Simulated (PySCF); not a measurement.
Geometry relaxation, with input and output: AlHBrCl2 (charge −1)

System: AlHBrCl2, charge −1, SMILES [Cl][AlH-]([Cl])[Br].
Method: PBE0-D3(BJ)/ma-def2-SVP geometry optimisation, gas phase (PySCF 2.14.0).

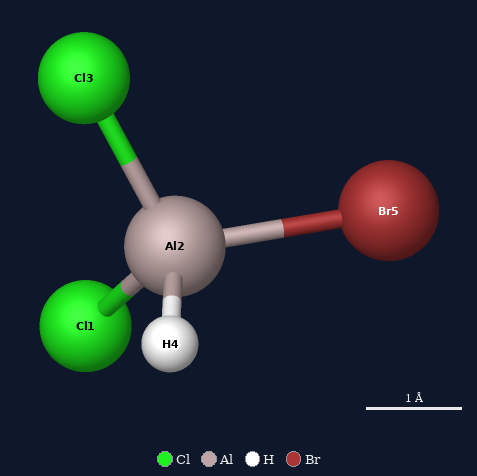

**Figure 1.** The input geometry (ball-and-stick view, seen at a tilt; atoms are numbered from 1 in the order of the input). Sticks mark near contacts.

The input
```
{"job": {"xc": "PBE0", "basis": "ma-def2-SVP", "d3": "d3bj", "grid": 1, "kind": "geom"}, "charge": -1, "multiplicity": 1}
Cl    -1.700062    -0.917583    -0.294577
Al     0.027666     0.050554     0.404084
Cl     1.762686    -0.870973    -0.338694
H      0.000945     1.536171    -0.068415
Br     0.054346     0.116743     2.721917
```

The first line tells a small driver script what to run in PySCF; the rest is the geometry in Å.

Run on 1 CPU thread, shared host.

Command:
```bash
OMP_NUM_THREADS=1 python <driver script> task.json out
```

The program's output
```
step   0  E = -3736.51580049  max force = 0.021744
step   1  E = -3736.52195264  max force = 0.003131
step   2  E = -3736.52213388  max force = 0.001012
step   3  E = -3736.52215038  max force = 0.001614
step   4  E = -3736.52216342  max force = 0.000965
step   5  E = -3736.52217125  max force = 0.000326
optimisation converged
```

Trajectory as extended XYZ (Å, eV, eV/Å), 6 frames, from step=0 to step=5
```
5
Properties=species:S:1:pos:R:3:forces:R:3 step=0 energy=-101675.77382
Cl   -1.7001   -0.9176   -0.2946   -1.1181  -0.7868  -0.4106
Al    0.0277    0.0505    0.4041   -0.0064   1.1059   0.4696
Cl    1.7627   -0.8710   -0.3387    1.1136  -0.7482  -0.4373
H     0.0009    1.5362   -0.0684   -0.0063   0.5714  -0.1985
Br    0.0544    0.1167    2.7219    0.0172  -0.1424   0.5768
5
Properties=species:S:1:pos:R:3:forces:R:3 step=1 energy=-101675.94123
Cl   -1.7619   -0.9628   -0.3130    0.1520   0.1107   0.0668
Al    0.0215    0.1341    0.4062    0.0040  -0.1346  -0.1330
Cl    1.8078   -0.9164   -0.3707   -0.1610   0.1161   0.0520
H    -0.0047    1.6605   -0.0628   -0.0004  -0.0594  -0.0017
Br    0.0659    0.0233    2.7598    0.0055  -0.0328   0.0159
5
Properties=species:S:1:pos:R:3:forces:R:3 step=2 energy=-101675.94616
Cl   -1.7616   -0.9415   -0.3085    0.0388   0.0292   0.0133
Al    0.0207    0.1342    0.4051    0.0032  -0.0520  -0.0095
Cl    1.7974   -0.8860   -0.3952   -0.0514   0.0384  -0.0045
H    -0.0114    1.6631   -0.0431   -0.0010  -0.0032   0.0096
Br    0.0841   -0.0320    2.7590    0.0105  -0.0123  -0.0089
5
Properties=species:S:1:pos:R:3:forces:R:3 step=3 energy=-101675.94661
Cl   -1.7704   -0.9115   -0.2994   -0.0648  -0.0392  -0.0325
Al    0.0169    0.1361    0.4088    0.0096   0.0365   0.0830
Cl    1.7710   -0.8338   -0.4664    0.0423  -0.0312  -0.0490
H    -0.0305    1.6794    0.0200   -0.0017   0.0217   0.0189
Br    0.1426   -0.1332    2.7528    0.0146   0.0122  -0.0204
5
Properties=species:S:1:pos:R:3:forces:R:3 step=4 energy=-101675.94696
Cl   -1.7729   -0.9121   -0.2998   -0.0415  -0.0229  -0.0168
Al    0.0164    0.1358    0.4108    0.0064   0.0243   0.0496
Cl    1.7668   -0.8343   -0.4762    0.0245  -0.0188  -0.0327
H    -0.0319    1.6810    0.0281   -0.0021   0.0139   0.0144
Br    0.1513   -0.1335    2.7529    0.0127   0.0035  -0.0144
5
Properties=species:S:1:pos:R:3:forces:R:3 step=5 energy=-101675.94717
Cl   -1.7729   -0.9149   -0.3038   -0.0129  -0.0036  -0.0024
Al    0.0168    0.1353    0.4119    0.0007   0.0086   0.0168
Cl    1.7673   -0.8375   -0.4787   -0.0004  -0.0011  -0.0142
H    -0.0318    1.6821    0.0330   -0.0010   0.0032   0.0074
Br    0.1502   -0.1279    2.7535    0.0137  -0.0070  -0.0076
```

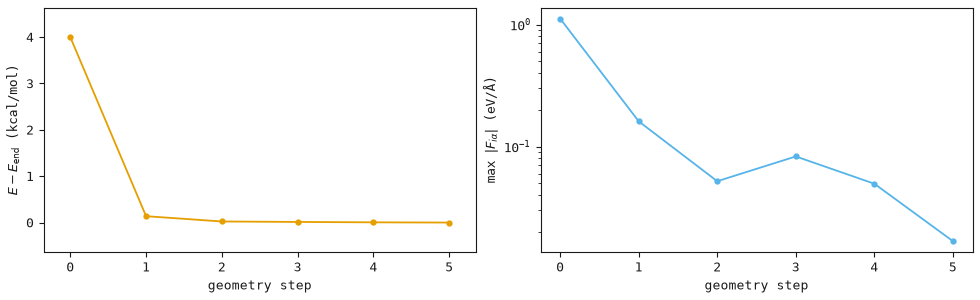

**Figure 2.** Progress of the relaxation, step by step (steps are counted from 0).

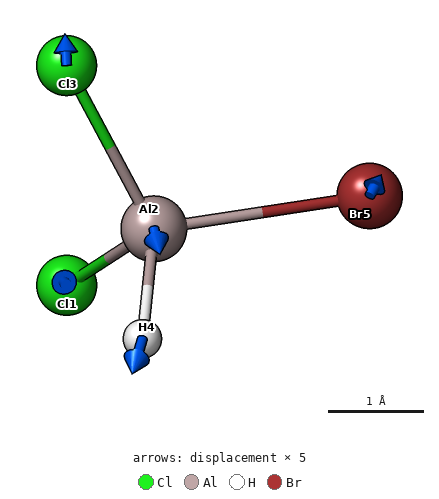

**Figure 3.** The starting structure with the displacements as blue arrows, magnified 5 times (ball-and-stick view, seen at a tilt). The two geometries are laid on each other by the best rigid fit. H4 moves most after the best rigid fit: 0.11 Å. By element the largest moves are H 0.11 Å, Cl 0.08 Å, Al 0.07 Å, Br 0.06 Å. Distances before and after: Cl1–Al2 2.100 → 2.195 Å, Al2–Cl3 2.100 → 2.192 Å, Al2–Br5 2.319 → 2.360 Å, Al2–H4 1.559 → 1.593 Å. Among the angles that change: H4–Al2–Br5 106.0° → 110.2°, Cl1–Al2–Cl3 111.1° → 107.8°, Cl1–Al2–Br5 110.8° → 108.4°. After 5 geometry steps the energy has fallen by 4.00 kcal/mol. The largest force component goes from 1.1 to 0.017 eV/Å. (Atoms are counted from 1 in the order of the input.)

Key numbers

```tsv
quantity	value
outcome	converged
total energy	−3736.522171 hartree
point group	Cs
wall time	28 s
peak memory	0.45 GiB
```

Hardware: one thread of Intel Xeon Platinum 8259CL. The machine was shared with other jobs.
